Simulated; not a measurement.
Band-structure calculation, with input and output: AcS3

The run: band-structure calculation of AcS3 (Pm-3m, 4 atoms in the cell). Method and program: DFT PBEsol, scalar-relativistic, plane waves, PAW, no spin polarisation.

The structure was built on a prototype by a generator; it need not be a known phase. Figures and captions count atoms from 1; the log counts them from 0 in places.

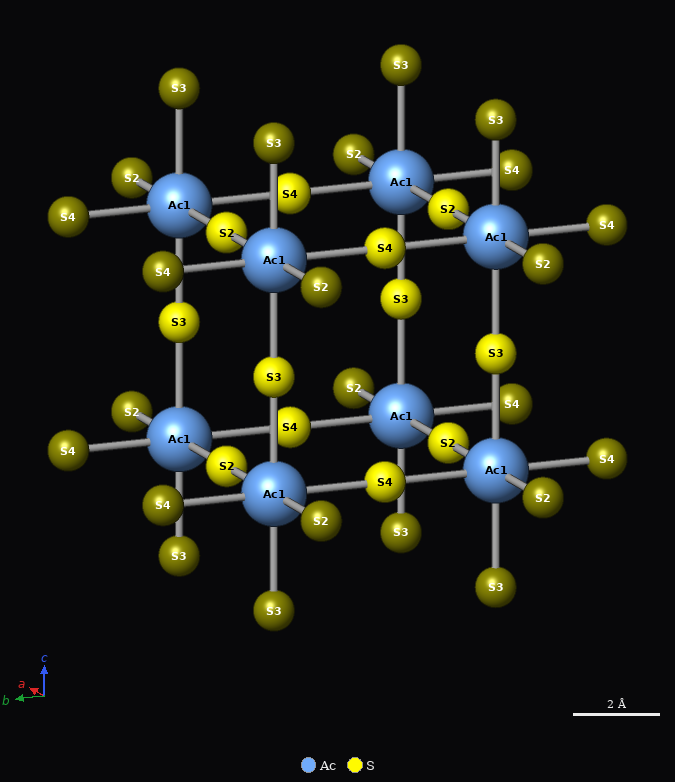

Fig. 1: The input geometry (ball-and-stick view of the cell of the calculation, seen at an oblique angle; neighbours outside the cell are drawn fainter; atoms are numbered from 1 in the order of the input). Near neighbours in the crystal (not all of them lie inside the picture): Ac has 6 S at 2.83 Å; S has 2 Ac at 2.83 Å.

### Input file
```yaml
crystal:
  lattice:
    - [5.6517340431, 0.0, 0.0]
    - [0.0, 5.6517340431, 0.0]
    - [0.0, 0.0, 5.6517340431]
  atoms:
    - { symbol: Ac, position: [0.0, 0.0, 0.0] }
    - { symbol: S, position: [0.5, 0.0, 0.0] }
    - { symbol: S, position: [0.0, 0.0, 0.5] }
    - { symbol: S, position: [0.0, 0.5, 0.0] }
basis:
  ecutwfc: 600
  ecutrho_ratio: 5
kpoints:
  mp_grid: { grid: [6, 6, 6] }
  band_path:
    path:
      - [[0.0, 0.0, 0.0], [0.0, 0.5, 0.0], [0.5, 0.5, 0.0], [0.0, 0.0, 0.0], [0.5, 0.5, 0.5], [0.0, 0.5, 0.0]]
      - [[0.5, 0.5, 0.5], [0.5, 0.5, 0.0]]
    npoints: 14
hamiltonian:
  xc: pbesol
scf:
  occupations: { method: gaussian, width: 0.05 }
  n_extra_bands: 14
output:
  forces: true
  stress: true
  eigenvalues: true
  populations: true
  hubbard: { sites: [{ species: Ac, l: f }] }
  dos: { projected: true, de: 0.02, nscf_kmesh: { grid: [9, 9, 9] } }
  bader: false
  write_density: true
  write_potential: true
  elf: true
  volumetric_format: npy
```

Run as:
```bash
dft run input.yaml --threads 4 --pin off --max-ram 4096MiB --backend cpu --events-out ev --progress --plain --runs-dir out
```

### The program's output
```
Ac: projections on atomic orbitals take those of the free atom [Xe 4f14] 5d10 5f0 6s2 6p6 6d1 7s2, of charge +0.00 (hamiltonian.pseudopotentials.projection_atoms); the dataset's partial waves leave at most 8.6e-6 of an orbital's norm unspanned inside its sphere
scf.n_extra_bands = 14 over 20 filled bands (N_el = 39.0): the run solves 34 bands
Engine: dft, aarch64-unknown-linux-gnu
Pseudopotentials: kind: paw
Pseudopotential: Ac, paw, valence charge 21, recommended cutoff 590 eV (normal), Ac.paw
Pseudopotential: S, paw, valence charge 6, recommended cutoff 420 eV (normal), S.paw
Functional definition: PBEsol
  exchange = pbesol_x
  correlation = pbesol_c
Crystal: 4 atoms, lattice volume = 180.528 Å³
Basis set: ecut = 600 eV, 6031 PW (Γ), exchange–correlation on 108×108×108 points (8 copies of the dense FFT grid, shifted against one another)
Bands: 34, of which v1, the nominal top of the filled ones, is band 20 counted from 1 (19 counted from 0)
Symmetry: 48 space group operations
Space group: Pm-3m (ITA 221), of the structure as read, at distance tolerance 5.7e-5 Å
k-points: 20 of 216
Non-local potential: Ac, projectors of the file, l = 0: 3, l = 1: 3, l = 2: 3, l = 3: 3
Non-local potential: S, projectors of the file, l = 0: 2, l = 1: 2, l = 2: 2
PAW form: soft (Blöchl's): semilocal exchange-correlation on the pseudo side does not see the compensation charge
PAW frozen core: Ac, regenerated for the run's functional, and the local potential with it (the file was generated under x = pbe(κ = 0.804, μ = 0.2195149727645171), c = pbe(β = 0.06672455060314922))
PAW frozen core: S, regenerated for the run's functional, and the local potential with it (the file was generated under x = pbe(κ = 0.804, μ = 0.2195149727645171), c = pbe(β = 0.06672455060314922))
PAW one-centre angular grid: Ac, 590 points (default); XC on 64 Gauss nodes
PAW one-centre angular grid: S, 110 points (default); XC on 64 Gauss nodes
Initial density: superposition of atomic densities (chi_scale 0.1, normalization cell, long waves kept (reshape's long-wave potential 0.01 eV rms))
Initial wavefunctions: pseudopotential atomic-orbital guess
Functional: x = pbesol(κ = 0.804, μ = 0.12345679012345678), c = pbesol(β = 0.046)
SCF iter   1: F=—  HF=-18516.186703 eV  |F-HF|=—  |Δ(HF+E_count)|=         —  Δρ=4.55e-2  dr2=9.32e0  ethr=3.10e-3  ⟨swp⟩=11.4  Hψ=4647  notcnv=0  defer=31
preconditioner: auto → LDOS  [metal: Δε(μ)=0.046 eV  Ē_g=10.926 eV  σ=0.050 eV  W_gap=0.45  n_scr=26 (ndim 8)  ℏωp=14.4 eV  f_vac=0.229  D(μ)=13.32/eV (n_scr^D=146)  β→1.0]
SCF iter   2: F=—  HF=-18513.762160 eV  |F-HF|=—  |Δ(HF+E_count)|=    2.42e0  Δρ=2.10e-2  dr2=1.64e0  ethr=3.10e-3  ⟨swp⟩=3.5  Hψ=1483  notcnv=0  defer=152
SCF iter   3: F=—  HF=-18513.501077 eV  |F-HF|=—  |Δ(HF+E_count)|=   2.61e-1  Δρ=1.30e-2  dr2=7.58e-1  ethr=3.10e-3  ⟨swp⟩=3.3  Hψ=926  notcnv=0  defer=152
SCF iter   4: F=—  HF=-18513.355548 eV  |F-HF|=—  |Δ(HF+E_count)|=   1.46e-1  Δρ=7.73e-3  dr2=1.07e-1  ethr=1.94e-3  ⟨swp⟩=4.4  Hψ=1160  notcnv=0  defer=150
SCF iter   5: F=—  HF=-18513.330971 eV  |F-HF|=—  |Δ(HF+E_count)|=   2.46e-2  Δρ=8.08e-3  dr2=7.86e-2  ethr=2.75e-4  ⟨swp⟩=3.1  Hψ=1291  notcnv=0  defer=156
SCF iter   6: F=—  HF=-18513.319813 eV  |F-HF|=—  |Δ(HF+E_count)|=   1.12e-2  Δρ=2.29e-3  dr2=5.49e-3  ethr=2.02e-4  ⟨swp⟩=1.9  Hψ=617  notcnv=0  defer=156
SCF iter   7: F=—  HF=-18513.319311 eV  |F-HF|=—  |Δ(HF+E_count)|=   5.02e-4  Δρ=1.19e-3  dr2=1.59e-3  ethr=1.41e-5  ⟨swp⟩=1.0  Hψ=524  notcnv=0  defer=156
SCF iter   8: F=—  HF=-18513.319186 eV  |F-HF|=—  |Δ(HF+E_count)|=   1.25e-4  Δρ=4.63e-4  dr2=3.49e-4  ethr=4.08e-6  ⟨swp⟩=2.1  Hψ=650  notcnv=0  defer=156
SCF iter   9: F=—  HF=-18513.319125 eV  |F-HF|=—  |Δ(HF+E_count)|=   6.12e-5  Δρ=5.63e-5  dr2=6.86e-6  ethr=8.94e-7  ⟨swp⟩=1.2  Hψ=568  notcnv=0  defer=156
SCF iter  10: F=—  HF=-18513.319075 eV  |F-HF|=—  |Δ(HF+E_count)|=   5.00e-5  Δρ=9.02e-6  dr2=1.13e-7  ethr=1.76e-8  ⟨swp⟩=2.0  Hψ=783  notcnv=0  defer=156
SCF iter  11: F=-18513.319074 eV  HF=-18513.319074 eV  |F-HF|=6.04e-10  |Δ(HF+E_count)|=   3.49e-8  Δρ=5.79e-7  dr2=4.22e-10  ethr=2.56e-10  ⟨swp⟩=19.4  Hψ=6377  notcnv=0
SCF 1 converged in 11 iterations: F = -18513.319074 eV  dr2 = 4.22e-10
  greatest PAW one-centre occupation: 0.994 electrons in one spin orbital (limit 2), on the Ac atom at site 0 (counted from 0), in its partial waves of l = 2
```

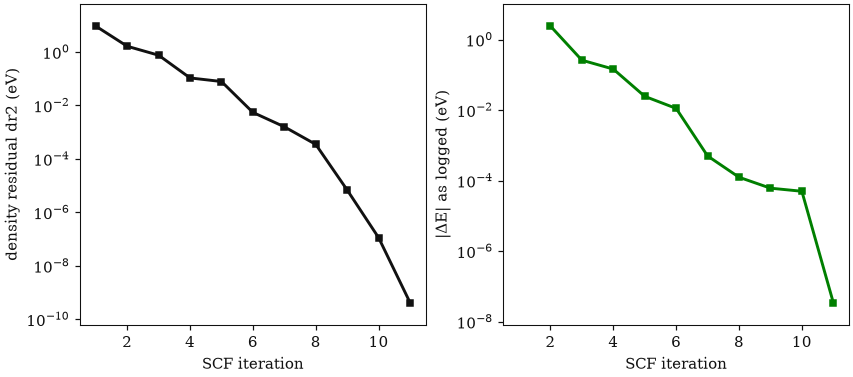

Fig. 2: Convergence of the self-consistent field: density residual dr2 and size of the energy change against the SCF iteration. The residual falls at every step.

```
NSCF: frozen V_eff on 86 k-points
NSCF: frozen V_eff on 35 k-points
WARN: The input density's exchange-correlation potential varies sharply where the density is thin. Do not read a vacuum level from v_tot or v_xc, or from such a field of the output density. On a cell that repeats whose density bears no net charge and no dipole along the vacuum's axis use v_es (v_loc + v_h of the components); under efield.dipole_correction with no amplitude use v_es + v_field, which holds any external_charges[].barrier, or the levels of the report's work_function block, which leave it out; under a non-zero efield.amplitude the vacuum is tilted and has no level; on a cell that repeats and bears such a dipole with no correction it is tilted too, and efield.dipole_correction with no amplitude gives each side of its ramp a level where efield: is served; in a cell that repeats whose density bears a net charge (total_charge, or a fill off its count) it is curved and has none; of a slab under crystal.periodic whose density bears no net charge use v_es, which has a level on each side, short of where the two are joined; of another it falls or rises all the way out and has none; of a slab beside external_charges read slab_vacuum_level instead, which it has where they leave it neutral. The grid or the basis barely resolves most such structure, and the values can differ between equally converged runs; as a rule a tighter scf.convergence.dr2_threshold does not remove it. Where the density itself ripples (under the LDA too) a higher basis.ecutwfc lessens it. The files hold the spikes' plane waves up to the density's cutoff. Files: v_tot and the like, and their columns of v_z.tsv (output.write_potential); v_xc and the like, and their columns of v_comp_z.tsv (output.write_potential_components); where files of the output density stand in their place, no point of their own thin density is over the threshold below, and this is of outcome.potential() and, of a run that writes arrays (npy), the arrays of these names. Measured: with its Gaussian average of σ = 0.25 Å subtracted twice, the exchange-correlation potential is over 0.1 eV at 965 of the grid points where the equally averaged density (valence and model cores) is under 1e-3 e/Å³, and 5.72 eV at the most among them, at an averaged density of 2.8e-4 e/Å³. See output.write_potential in the manual, Limitations
SCF converged after 11 iterations
Free energy (F): -18513.319074 eV
Harris-Foulkes:  -18513.319074 eV  (|F-HF|=6.04e-10)
Internal energy: -18513.299384 eV  (E = F + TS)
E sigma→0 (E₀):  -18513.309229 eV
Entropy (-TS):   -0.019690 eV (-4.923 meV/atom)
Fermi energy:    0.919179 eV
--- Per-component energies (eV) ---
  E_band       = -902.373200
  E_kinetic    = 712.623391
  E_local      = -5759.346470  (includes V_loc(G=0)·N_el)
  E_nonlocal   = 721.469867
  E_hartree    = 2177.029841
  E_xc         = -896.944599
  E_vxc        = -478.819538  (∫ρ·V_xc dr)
  E_paw        = -13231.530005  (= ΣΔE_a)
  E_vpaw       = -452.361048  (= ΣTr[D̂ρ^β])
  E_aug_tail   = 0.000653  (compensation charges beyond the density's cutoff)
  E_ewald      = -2237.025719
  E_core_change = 0.423657  (= ΣΔE_core)
  E_smearing   = -0.019690  (= −TS)
  E_closure    = 0.000000  (closes the sum)
  Σ components = -18513.319074   (vs F -18513.319074, Δ=0.00e0)
--- Forces (eV/Å), atoms counted from 1 ---
  atom   1  Ac     0.00000000    -0.00000000    -0.00000000
  atom   2  S     -0.00000000    -0.00000000    -0.00000000
  atom   3  S      0.00000000    -0.00000000     0.00000000
  atom   4  S      0.00000000    -0.00000000     0.00000000
  max |Σ_I F_I| component: 5.85e-30 eV/Å
--- Stress (GPa, compression-positive) ---
        0.015421       0.000000       0.000000
       -0.000000       0.015421       0.000000
        0.000000       0.000000       0.015421
  P = ⅓ Tr σ = 0.0154 GPa (0.154 kbar)
--- Band table (eV; the first three rows and the last of 20) ---
  k-point 0: bands = ["-71.0049", "-71.0049", "-71.0049", "-70.9920", "-70.9920", "-31.9723", "-12.0900", "-12.0900", "-12.0900", "-9.9232", "-9.7030", "-9.7030", "0.4558", "0.4558", "0.4558", "0.7170", "0.7170", "0.7170", "1.0010", "1.0010", "1.0010", "4.8192", "4.8192", "4.8192", "6.2272", "7.4330", "7.4330", "8.4675", "8.7583", "8.9433", "8.9433", "9.0149", "9.0149", "9.0149"]
  k-point 1: bands = ["-71.0049", "-71.0049", "-71.0049", "-70.9920", "-70.9920", "-31.9721", "-12.2734", "-12.0887", "-12.0887", "-9.8677", "-9.7021", "-9.4103", "0.2448", "0.4211", "0.4211", "0.5207", "0.6581", "0.6581", "0.6896", "0.9956", "0.9956", "4.8356", "5.1502", "5.1502", "6.4691", "7.4449", "7.8571", "8.4142", "8.6083", "8.8971", "8.8971", "8.9518", "8.9524", "9.2616"]
  k-point 2: bands = ["-71.0049", "-71.0049", "-71.0049", "-70.9920", "-70.9920", "-31.9715", "-12.5540", "-12.0861", "-12.0861", "-9.8504", "-9.7003", "-8.7730", "-0.8116", "0.3096", "0.3096", "0.3780", "0.5995", "0.5995", "0.6360", "0.9913", "0.9913", "4.8694", "5.9542", "5.9542", "6.9980", "7.4655", "8.1799", "8.3079", "8.3694", "8.3694", "8.4688", "8.9396", "9.0222", "9.2342"]
  k-point 19: bands = ["-71.0049", "-71.0049", "-71.0049", "-70.9920", "-70.9920", "-31.9693", "-12.6582", "-12.6582", "-12.6582", "-8.4385", "-8.4385", "-8.4385", "-1.5215", "-1.2110", "-1.2110", "-0.6016", "-0.6016", "-0.6016", "1.3995", "1.3995", "1.3995", "6.9065", "7.2729", "7.2729", "7.2729", "7.6571", "7.6571", "7.6571", "8.3399", "8.3399", "8.3399", "9.3754", "10.6740", "10.6740"]
--- Löwdin populations: 4 sites ---
  site symbol       q [e]
     0     Ac     21.0466
     1      S      5.9611
     2      S      5.9611
     3      S      5.9611
  spilling = 0.001797 (of n_electrons = 39.000000)
--- Occupation matrices: 1 shell (Löwdin-built; ε = 2.00e-2, provisional) ---
  Ac0 f_5F: site group Oh (m-3m)
  Ac0 f_5F -      Tr n = 0.3029  λ = 0.000 0.037 0.037 0.037 0.064 0.064 0.064  [xyz 1.00 (A2u 1.00) A2u(1.00) | 3× z(x2-y2) 0.33 (T2u 1.00) T2u(1.00) | 3× z3 0.33 (T1u 1.00) T1u(1.00)]
  Tr n, λ and their labels are of the run-group-symmetrised matrices; stabiliser: 96 of 96 elements of G0×{1,Θ} (closed), max defect 2.8e-16 at τ = 4.2e-3
```

### File populations.tsv
```
# site	symbol	l	j	q
# orbitals = lowdin
# n_electrons = 39.000000
# spilling = 0.001797
# projection_atom_Ac: [Xe 4f14] 5d10 5f0 6s2 6p6 6d1 7s2
0	Ac	0_6S	-	1.970134
0	Ac	0_7S	-	0.455409
0	Ac	1_6P	-	5.890939
0	Ac	2_5D	-	9.999932
0	Ac	2_6D	-	2.124297
0	Ac	3_5F	-	0.605860
1	S	0_3S	-	1.725491
1	S	1_3P	-	4.235629
2	S	0_3S	-	1.725491
2	S	1_3P	-	4.235629
3	S	0_3S	-	1.725491
3	S	1_3P	-	4.235629
```

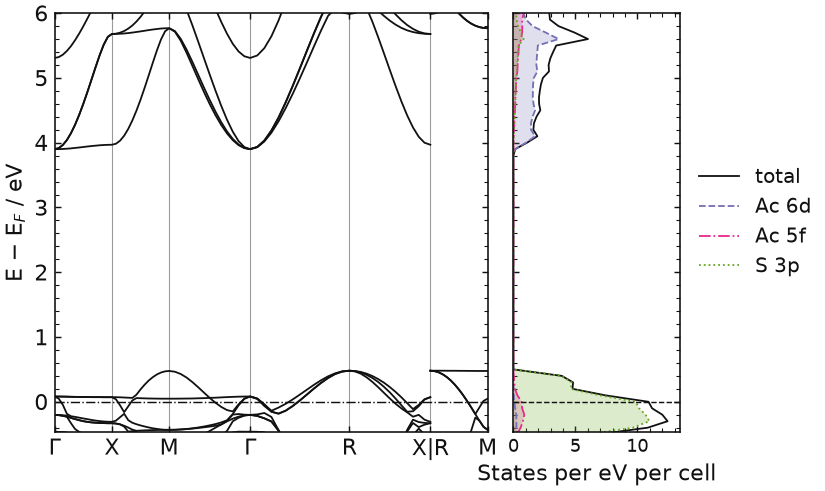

Fig. 3: Band structure along Γ–X–M–Γ–R–X|R–M and density of states (projected on Löwdin-orthogonalised atomic shells), with energies from the Fermi level. Bands cross the Fermi level: a metal at this level of theory.

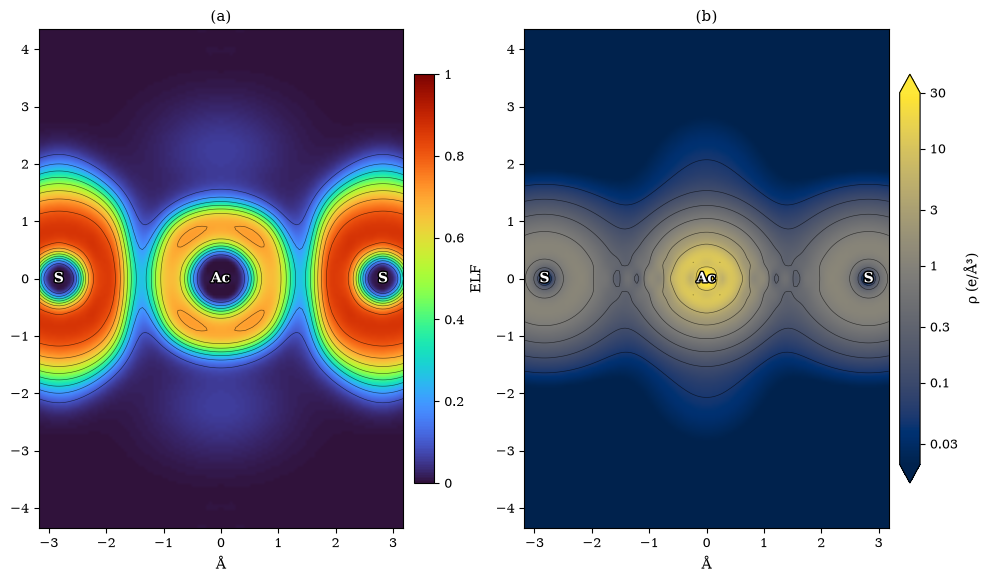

Fig. 4: (a) electron localisation function; (b) valence pseudo-density on the (011) plane of the conventional cell. The section cuts through Ac and S sites. Ac–S (2.83 Å): the density is about 0.49 e/Å³ at the midpoint, with its minimum of 0.25 e/Å³ about 1.6 Å from Ac; the ELF peaks at about 0.85 in the valence shell of S, 0.8 Å from its nucleus, and drops to about 0.25 between the two atoms (no shared pair; the contact is polar). The density dies away to nearly zero in the voids. The strong features right at Ac lie inside the PAW spheres (semicore, d or f shells) and say nothing about bonding. The fields are those of the smooth PAW valence density.

### Results in brief

```csv
quantity,value
outcome,converged
space group (tolerance 0.01 Å),Pm-3m (221)
electrons treated,39
free energy,−18513.3191 eV
Fermi energy,0.919 eV
gap on the k-point mesh,none (metallic)
pressure,0.02 GPa
largest force (length of the vector),under 0.001 eV/Å
hardware,"4 threads of Arm Neoverse V2, 24 GiB of memory available, shared host"
wall time,12 s (CPU time 45 s)
peak memory,1.1 GiB
```

### Remarks

Warnings of the run: the exchange-correlation potential is rough where the density is thin. Spin–orbit coupling is left out, which matters for Ac. The cell holds an odd number of electrons but the run has no spin polarisation.
